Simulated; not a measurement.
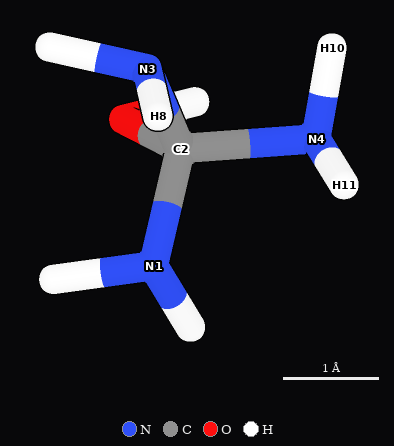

Figure 1. The starting structure (stick view, seen at a tilt; atoms are numbered from 1 in the order of the input). Bond lengths as drawn: C–N 1.34 to 1.44 Å, C–O 1.36 Å, H–N 0.95 to 1.08 Å and H–O 0.97 Å.

CH7N3O: geometry relaxation (part 1 of 2)

System: CH7N3O, SMILES NC(N)(N)O.
Method: RKS revPBE-D4/6-31G*.

It belongs to a series of runs on one base structure; here: end point A relaxed. Figures and captions count atoms from 1; the log counts them from 0 in places.

**Input file**
```yaml
crystal:
  periodic: [false, false, false]
  atoms:
    - { symbol: "N", position_ang: [-1.1326, 0.1215, -0.5296] }
    - { symbol: C, position_ang: [0.0738, 0.1449, 0.0497] }
    - { symbol: "N", position_ang: [-0.0255, -0.7053, 1.1302] }
    - { symbol: "N", position_ang: [1.0305, -0.4208, -0.8612] }
    - { symbol: O, position_ang: [0.4882, 1.3962, 0.3796] }
    - { symbol: H, position_ang: [-1.7324, 0.8292, 0.0144] }
    - { symbol: H, position_ang: [-1.0218, 0.6554, -1.4202] }
    - { symbol: H, position_ang: [-0.6718, -1.3665, 0.895] }
    - { symbol: H, position_ang: [-0.3918, -0.1397, 1.938] }
    - { symbol: H, position_ang: [1.6961, -0.8225, -0.2517] }
    - { symbol: H, position_ang: [0.4568, -1.2502, -1.1856] }
    - { symbol: H, position_ang: [1.3075, 1.5028, -0.1245] }
basis:
  gaussian: { orbitals: "6-31G*" }
hamiltonian:
  xc: revpbe
  dispersion: d4
relax:
  f_tol: 0.015
  max_steps: 40
output:
  orbitals: {}
```

Machine: 1 thread of Arm Neoverse V2, 24 GiB of memory available, shared host.

Launch command:
```bash
dft run input.yaml --threads 1 --pin off --max-ram 2048MiB --backend cpu --events-out ev --progress --plain --runs-dir out
```

**The program's output**
```
The last accepted step is kept in [file] (removed where the run ends without a failure and the disk answers)
Engine: dft, aarch64-unknown-linux-gnu
Functional definition: revPBE
  parameter kappa = 1.245
  parameter beta = 0.06672455060314922
  exchange = pbe_x(kappa = kappa, mu = beta*pi^2/3)
  correlation = pbe_c(beta = beta)
1158 factors; their error is unknown
mean field evaluation 1: about -7649.4596 eV, gradient 8.7e1 eV
mean field evaluation 2: about -7627.0812 eV, gradient 1.3e2 eV
mean field evaluation 4: about -7663.9023 eV, gradient 6.5e0 eV
mean field evaluation 8: about -7663.9041 eV, gradient 3.6e-1 eV
mean field evaluation 16: about -7663.9043 eV, gradient 5.2e-5 eV
mean field -7663.90432595 eV, -281.6432891976 hartree, gradient 5.2e-5 eV, S^2 0.000000; 0 other end points of the search recorded, 0 dependent functions left out
the calculation of the forces begins
reference -7663.90435263 eV, -281.6432901782 hartree; 21, 21 occupied and 68, 68 virtual orbitals, 1158 factors
relax step   1: F+E_penalty+E_count = -7664.73416724 eV  Δ(F+E_penalty+E_count) = +0.000e0 eV  max|allowed force component| = 6.054e0 eV/Å  Δτ_max = 0.0000 Å  (27 SCF iters, accepted)
these checks for a lower state are left out or cut short: starts, cluster_reference, orbital_swaps, neighbouring_geometries, increment
1158 factors; their error is unknown
mean field -7665.07756936 eV, -281.6864050977 hartree, gradient 2.4e-5 eV, S^2 0.000000; 0 other end points of the search recorded, 0 dependent functions left out
the calculation of the forces begins
reference -7665.07759700 eV, -281.6864061134 hartree; 21, 21 occupied and 68, 68 virtual orbitals, 1158 factors
relax step   2: F+E_penalty+E_count = -7665.87278103 eV  Δ(F+E_penalty+E_count) = -1.139e0 eV  max|allowed force component| = 1.987e0 eV/Å  Δτ_max = 0.1583 Å  (28 SCF iters, accepted)
these checks for a lower state are left out or cut short: starts, cluster_reference, orbital_swaps, neighbouring_geometries, increment
1158 factors; their error is unknown
mean field evaluation 32: about -7665.2621 eV, gradient 9.5e-6 eV
mean field -7665.26214677 eV, -281.6931881926 hartree, gradient 9.5e-6 eV, S^2 0.000000; 0 other end points of the search recorded, 0 dependent functions left out
the calculation of the forces begins
reference -7665.26217508 eV, -281.6931892329 hartree; 21, 21 occupied and 68, 68 virtual orbitals, 1158 factors
relax step   3: F+E_penalty+E_count = -7666.03627429 eV  Δ(F+E_penalty+E_count) = -1.635e-1 eV  max|allowed force component| = 9.893e-1 eV/Å  Δτ_max = 0.2000 Å  (34 SCF iters, accepted)
these checks for a lower state are left out or cut short: starts, cluster_reference, orbital_swaps, neighbouring_geometries, increment
1158 factors; their error is unknown
mean field -7665.22628711 eV, -281.6918703742 hartree, gradient 2.3e-5 eV, S^2 0.000000; 0 other end points of the search recorded, 0 dependent functions left out
the calculation of the forces begins
reference -7665.22631562 eV, -281.6918714220 hartree; 21, 21 occupied and 68, 68 virtual orbitals, 1158 factors
relax step   4: F+E_penalty+E_count = -7666.00340078 eV  Δ(F+E_penalty+E_count) = +3.287e-2 eV  max|allowed force component| = 1.908e0 eV/Å  Δτ_max = 0.0601 Å  (28 SCF iters, rejected (line search))
these checks for a lower state are left out or cut short: starts, cluster_reference, orbital_swaps, neighbouring_geometries, increment
1158 factors; their error is unknown
mean field -7665.28934633 eV, -281.6941877579 hartree, gradient 9.3e-6 eV, S^2 0.000000; 0 other end points of the search recorded, 0 dependent functions left out
the calculation of the forces begins
reference -7665.28937473 eV, -281.6941888015 hartree; 21, 21 occupied and 68, 68 virtual orbitals, 1158 factors
relax step   5: F+E_penalty+E_count = -7666.06598172 eV  Δ(F+E_penalty+E_count) = -2.971e-2 eV  max|allowed force component| = 1.259e-1 eV/Å  Δτ_max = 0.0298 Å  (31 SCF iters, accepted)
these checks for a lower state are left out or cut short: starts, cluster_reference, orbital_swaps, neighbouring_geometries, increment
1158 factors; their error is unknown
mean field -7665.29439589 eV, -281.6943733258 hartree, gradient 9.3e-6 eV, S^2 0.000000; 0 other end points of the search recorded, 0 dependent functions left out
the calculation of the forces begins
reference -7665.29442427 eV, -281.6943743686 hartree; 21, 21 occupied and 68, 68 virtual orbitals, 1158 factors
relax step   6: F+E_penalty+E_count = -7666.07202718 eV  Δ(F+E_penalty+E_count) = -6.045e-3 eV  max|allowed force component| = 1.815e-1 eV/Å  Δτ_max = 0.1000 Å  (28 SCF iters, accepted)
these checks for a lower state are left out or cut short: starts, cluster_reference, orbital_swaps, neighbouring_geometries, increment
1158 factors; their error is unknown
mean field -7665.29732819 eV, -281.6944810859 hartree, gradient 9.1e-6 eV, S^2 0.000000; 0 other end points of the search recorded, 0 dependent functions left out
the calculation of the forces begins
reference -7665.29735661 eV, -281.6944821302 hartree; 21, 21 occupied and 68, 68 virtual orbitals, 1158 factors
relax step   7: F+E_penalty+E_count = -7666.07502110 eV  Δ(F+E_penalty+E_count) = -2.994e-3 eV  max|allowed force component| = 6.342e-2 eV/Å  Δτ_max = 0.0234 Å  (31 SCF iters, accepted)
these checks for a lower state are left out or cut short: starts, cluster_reference, orbital_swaps, neighbouring_geometries, increment
1158 factors; their error is unknown
mean field evaluation 64: about -7665.2979 eV, gradient 2.1e-4 eV
mean field -7665.29790156 eV, -281.6945021568 hartree, gradient 9.0e-6 eV, S^2 0.000000; 0 other end points of the search recorded, 0 dependent functions left out
the calculation of the forces begins
reference -7665.29792998 eV, -281.6945032013 hartree; 21, 21 occupied and 68, 68 virtual orbitals, 1158 factors
relax step   8: F+E_penalty+E_count = -7666.07576375 eV  Δ(F+E_penalty+E_count) = -7.426e-4 eV  max|allowed force component| = 6.967e-2 eV/Å  Δτ_max = 0.0393 Å  (29 SCF iters, accepted)
these checks for a lower state are left out or cut short: starts, cluster_reference, orbital_swaps, neighbouring_geometries, increment
1158 factors; their error is unknown
mean field -7665.29870936 eV, -281.6945318428 hartree, gradient 9.1e-6 eV, S^2 0.000000; 0 other end points of the search recorded, 0 dependent functions left out
the calculation of the forces begins
reference -7665.29873780 eV, -281.6945328880 hartree; 21, 21 occupied and 68, 68 virtual orbitals, 1158 factors
relax step   9: F+E_penalty+E_count = -7666.07614928 eV  Δ(F+E_penalty+E_count) = -3.855e-4 eV  max|allowed force component| = 4.600e-2 eV/Å  Δτ_max = 0.0195 Å  (30 SCF iters, accepted)
these checks for a lower state are left out or cut short: starts, cluster_reference, orbital_swaps, neighbouring_geometries, increment
1158 factors; their error is unknown
mean field -7665.29855048 eV, -281.6945260040 hartree, gradient 9.1e-6 eV, S^2 0.000000; 0 other end points of the search recorded, 0 dependent functions left out
the calculation of the forces begins
reference -7665.29857890 eV, -281.6945270485 hartree; 21, 21 occupied and 68, 68 virtual orbitals, 1158 factors
relax step  10: F+E_penalty+E_count = -7666.07627029 eV  Δ(F+E_penalty+E_count) = -1.210e-4 eV  max|allowed force component| = 9.714e-3 eV/Å  Δτ_max = 0.0090 Å  (31 SCF iters, accepted)
1158 factors; their error is unknown
mean field evaluation 96: about -7665.2982 eV, gradient 3.9e-1 eV
```

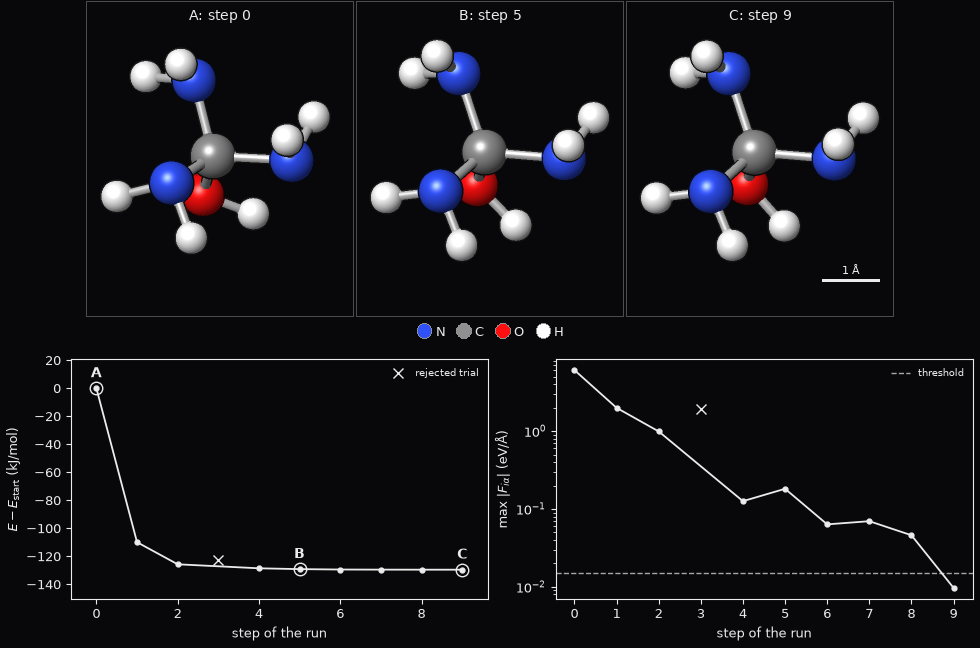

Figure 2. Frames of the relaxation (ball-and-stick view, seen on its broad side) above the curves, on which the letters mark them (the first geometry is step 0 here and step 1 in the log).

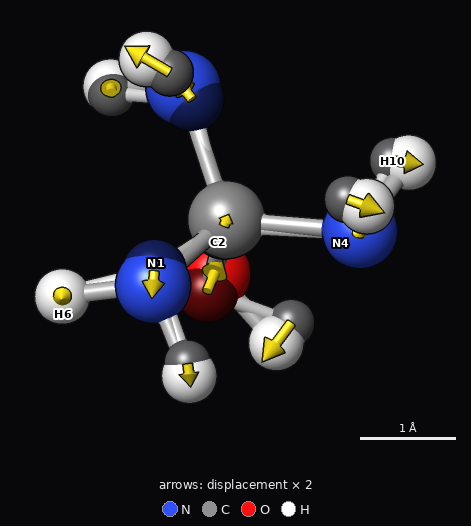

Figure 3. Start (faint) and end (solid) with the displacements as yellow arrows, magnified 2 times (ball-and-stick view, seen on its broad side). The two geometries are laid on each other by the best rigid fit. H8 moves most after the best rigid fit: 0.28 Å. By element the largest moves are H 0.28 Å, O 0.25 Å, N 0.16 Å, C 0.07 Å. Among the contacts that change: N1–C2 1.338 → 1.472 Å, C2–N3 1.378 → 1.467 Å, C2–O5 1.359 → 1.434 Å, N3–H8 0.954 → 1.027 Å. Among the angles that change: C2–N4–H11 98.2° → 108.1°, N3–C2–O5 113.6° → 104.2°, H6–N1–H7 98.9° → 105.9°. After 9 geometry steps the energy has fallen by 129.5 kJ/mol. Largest force component: 6.1 eV/Å at the start, 0.0097 eV/Å at the end. The line search rejected the trial step at point 3 (counted from 0) and went back. (Atoms are counted from 1 in the order of the input.)

```
mean field -7665.29855048 eV, -281.6945260040 hartree, gradient 9.1e-6 eV, S^2 0.000000; 1 other end points of the search recorded, 0 dependent functions left out
the calculation of the forces begins
reference -7665.29857890 eV, -281.6945270485 hartree; 21, 21 occupied and 68, 68 virtual orbitals, 1158 factors
Total energy: -7666.07629871 eV, -281.7231077245 hartree
Atom 0 at    -1.182679     0.213236    -0.644239 Å, force     0.005455     0.001915     0.009714 eV/Å
Atom 1 at     0.095714     0.077808     0.071832 Å, force    -0.001035    -0.008978    -0.008098 eV/Å
Atom 2 at    -0.062523    -0.737771     1.280419 Å, force    -0.005764     0.002386     0.002739 eV/Å
Atom 3 at     1.038405    -0.484689    -0.898516 Å, force     0.000558     0.000520    -0.003405 eV/Å
Atom 4 at     0.646336     1.312138     0.550024 Å, force     0.000047     0.003061    -0.000488 eV/Å
Atom 5 at    -1.797009     0.793858    -0.060528 Å, force     0.000086    -0.002292     0.000867 eV/Å
Atom 6 at    -1.012678     0.755495    -1.502170 Å, force     0.001560    -0.000186    -0.001217 eV/Å
Atom 7 at    -0.844253    -1.383845     1.121543 Å, force     0.002467     0.004514     0.000320 eV/Å
Atom 8 at    -0.330282    -0.121256     2.056486 Å, force    -0.001965    -0.002934    -0.002072 eV/Å
Atom 9 at     1.820691    -0.867652    -0.354402 Å, force    -0.000278     0.003091     0.001141 eV/Å
Atom 10 at     0.586150    -1.284793    -1.356792 Å, force    -0.001174     0.000162    -0.000325 eV/Å
Atom 11 at     1.119128     1.672473    -0.229557 Å, force     0.000043    -0.001260     0.000824 eV/Å
Dipole moment:    -0.195701     0.046915    -0.123471 e Å
```

**Trajectory as extended XYZ (Å, eV, eV/Å), 10 frames, from step=1 to step=10**
```
12
Properties=species:S:1:pos:R:3:forces:R:3 step=1 energy=-7664.73417
N    -1.1326    0.1215   -0.5296   -6.0537   2.5584  -3.3838
C     0.0738    0.1449    0.0497    2.7376  -0.5529  -0.1509
N    -0.0255   -0.7053    1.1302    2.5607   1.4747   5.9408
N     1.0305   -0.4208   -0.8612   -1.1454  -0.9530  -2.7341
O     0.4882    1.3962    0.3796    0.8384   2.4378   1.4059
H    -1.7324    0.8292    0.0144    0.5727  -1.2909  -0.5629
H    -1.0218    0.6554   -1.4202   -0.2921  -0.3291  -0.0609
H    -0.6718   -1.3665    0.8950   -2.5262  -2.6040  -0.4976
H    -0.3918   -0.1397    1.9380    0.2298  -0.8321  -0.4490
H     1.6961   -0.8225   -0.2517    1.5067  -0.8728   0.9663
H     0.4568   -1.2502   -1.1856    1.1448   0.5624  -0.2977
H     1.3075    1.5028   -0.1245    0.4265   0.4014  -0.1762
12
Properties=species:S:1:pos:R:3:forces:R:3 step=2 energy=-7665.87278
N    -1.1887    0.1616   -0.5991   -1.9871   1.0146  -1.0900
C     0.0699    0.1327    0.0533    0.8667  -0.5011  -0.2761
N    -0.0257   -0.6944    1.2282    0.6198   0.4183   1.5230
N     1.0427   -0.4381   -0.8929   -0.6056  -0.6230  -0.6415
O     0.5202    1.4068    0.4168    0.3525   0.8759   0.6866
H    -1.8049    0.7956   -0.0378    0.3175  -0.5668  -0.2321
H    -1.0703    0.6997   -1.4806   -0.0037  -0.2439   0.1506
H    -0.7179   -1.3981    1.0309   -0.6146  -0.6143   0.0038
H    -0.3644   -0.1256    2.0231    0.0661  -0.2106  -0.2273
H     1.7373   -0.8787   -0.2917    0.4179  -0.1793   0.2001
H     0.5387   -1.2489   -1.3211    0.4473   0.4999   0.0333
H     1.3400    1.5323   -0.0949    0.1232   0.1302  -0.1303
```

Time and hardware: the revPBE-D4/6-31G* relaxation behind this (12 atoms in its input) took 32 s of wall time on one thread of Arm Neoverse V2. The machine was shared, and the program was a development build.
